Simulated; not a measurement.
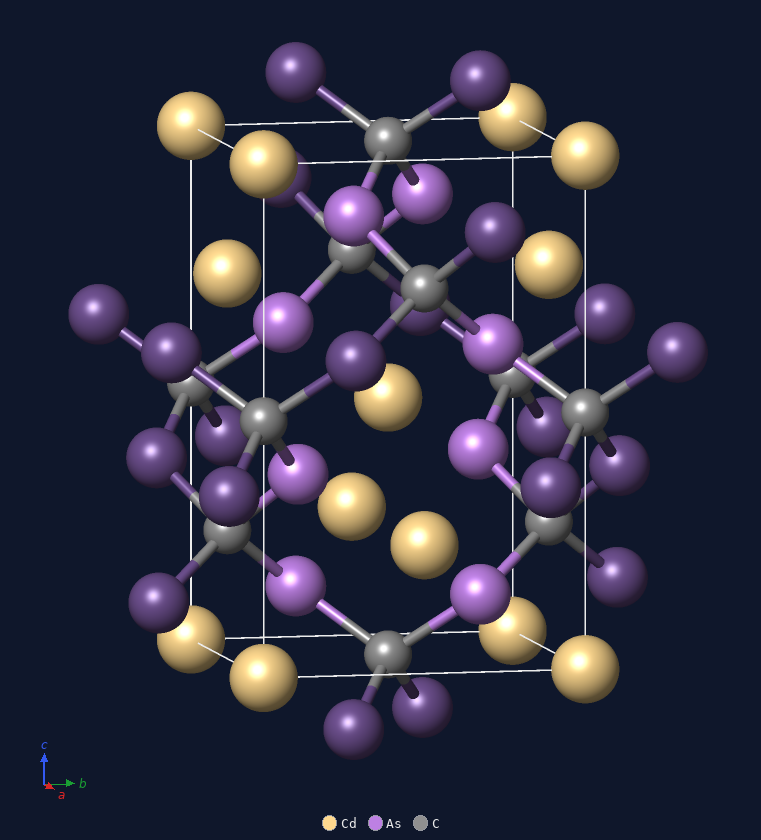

Drawn in the ball-and-stick manner and seen slightly off an axis. The lines enclose the conventional unit cell; boundary atoms appear with their images. Neighbours across the faces are drawn wherever a bond reaches them, in fainter colours.

CdAs$_{2}$C, chalcopyrite, space group I-42d (No. 122), a = 5.736 Å, b = 5.736 Å, c = 9.000 Å, α = 90.00°, β = 90.00°, γ = 90.00°. The structure comes from a structure type filled with these elements by a generator (whether the compound takes this form wasn't checked). Earlier steps of the study may have refined or changed the cell and positions. It went into a calculation with the program.

This one geometry was computed with an electronic-structure code (DFT, plane waves, PAW) at five levels of theory: PBE with spin-orbit coupling, r2SCAN, PBE0, PBE and HSE06. It was relaxed beforehand with r2SCAN.

Question: Which level gives the highest pressure at this volume, and what does that say about its equilibrium volume?

Answer: Highest: PBE with spin-orbit coupling (2.2 GPa) and PBE (2.2 GPa), which points to the largest equilibrium volume. Lowest, with the smallest volume: PBE0 (-1.2 GPa) and HSE06 (-1.0 GPa). Levels within 0.5 GPa of each other can't be told apart.

Question: How does the band gap change with the level of theory?

Answer: PBE with spin-orbit coupling: a gap of 0.18 eV, direct; PBE: a gap of 0.20 eV, direct; r2SCAN: a gap of 0.39 eV, direct; HSE06: a gap of 0.69 eV, direct; PBE0: a gap of 1.33 eV, direct.

Question: Collect the results in a table.

Answer:
| level | cutoff (eV) | k-mesh of the run's cell | gap (eV) | pressure (GPa) |
| --- | --- | --- | --- | --- |
| PBE with spin-orbit coupling | 420 | 6×6×6 | 0.18 | 2.2 |
| r2SCAN | 500 | 6×6×6 | 0.39 | 0.0 |
| PBE0 | 420 | 4×4×4 | 1.33 | -1.2 |
| PBE | 420 | 6×6×6 | 0.20 | 2.2 |
| HSE06 | 420 | 4×4×4 | 0.69 | -1.0 |

Gaps are taken on the k-mesh, the band path or extra points of each run.

Timing: 5 timed runs behind this (inputs of 8 atoms) needed 21 s to 2.3 min of wall time each (median 33 s), on 2 threads of AMD EPYC 7R13 (Zen 3), plus one NVIDIA H100 GPU for 3 of the runs. Among them: PBE band structure, 21 s on 2 threads; r2SCAN single point, 21 s on 2 threads; PBE0 single point, 1.9 min on one NVIDIA H100 GPU, with 2 threads; HSE06 single point, 2.3 min on one NVIDIA H100 GPU, with 2 threads. This isn't a like-for-like benchmark. The hosts were shared, and the program was a development build.
